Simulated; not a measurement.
```cif
data_structure
_symmetry_space_group_name_H-M 'P 1'
_symmetry_Int_Tables_number 1
_cell_length_a 3.1584
_cell_length_b 3.1584
_cell_length_c 4.1398
_cell_angle_alpha 90.000
_cell_angle_beta 90.000
_cell_angle_gamma 90.000
_cell_volume 41.30
loop_
_atom_site_label
_atom_site_type_symbol
_atom_site_fract_x
_atom_site_fract_y
_atom_site_fract_z
_atom_site_occupancy
Zr1 Zr 0.00000 0.00000 0.00000 1
Hg1 Hg 0.50000 0.50000 0.50000 1
```

Space group P4/mmm; started from the CuAu prototype; computed pressure about 3 GPa in this cell.

Level of theory: DFT r2SCAN, scalar-relativistic, plane waves, PAW.

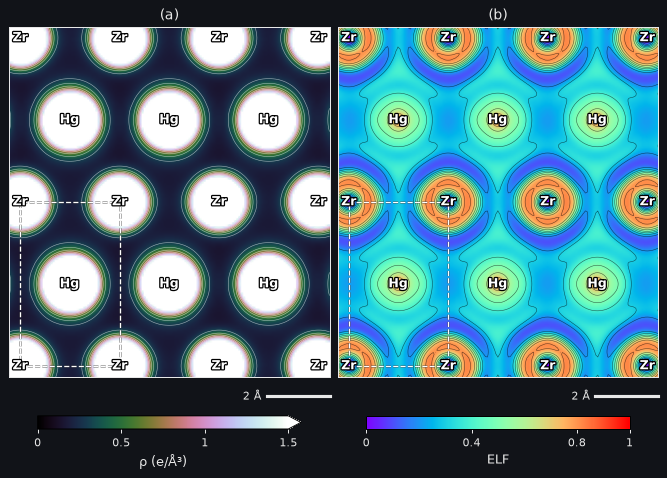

ZrHg. (a) valence charge density (pseudo); (b) electron localisation function on the (011) plane of the conventional cell.

Core electrons are frozen (PAW), and the valence fields are smoothed inside the atomic spheres.

> Read the bonding off the picture.

The section cuts through Zr and Hg sites.
Zr–Hg (3.05 Å): the density is about 0.21 e/Å³ at the midpoint; the ELF is about 0.25 at the midpoint: no localised pair shows between them.
Zr–Zr (3.16 Å): ρ is about 0.19 e/Å³ halfway; the ELF is about 0.30 at the midpoint: no shared electron pair shows on this line.
Hg–Hg (3.16 Å): the density is about 0.21 e/Å³ at the midpoint; the ELF is about 0.20 at the midpoint (no shared electron pair shows on this line).
Between the atoms the lowest density in this plane is 0.15 e/Å³.
The features right at Zr and Hg lie inside the PAW spheres, where the map follows smoothed inner orbitals and isn't to be read closely.

> Does the calculation make it a metal, or give it a gap?

It is metallic or semimetallic at this level of theory: no gap opens.

Time and hardware: the r2SCAN single point behind this (2 atoms in its input) took 10 s of wall time on 4 threads of Arm Neoverse V1, with a peak memory of 0.62 GiB. Command: `dft run input.yaml --threads 4 --pin off --max-ram 9216MiB --backend cpu --events-out ev --progress --plain --runs-dir out`. The host was shared, so the time is rough. The program was a development build.
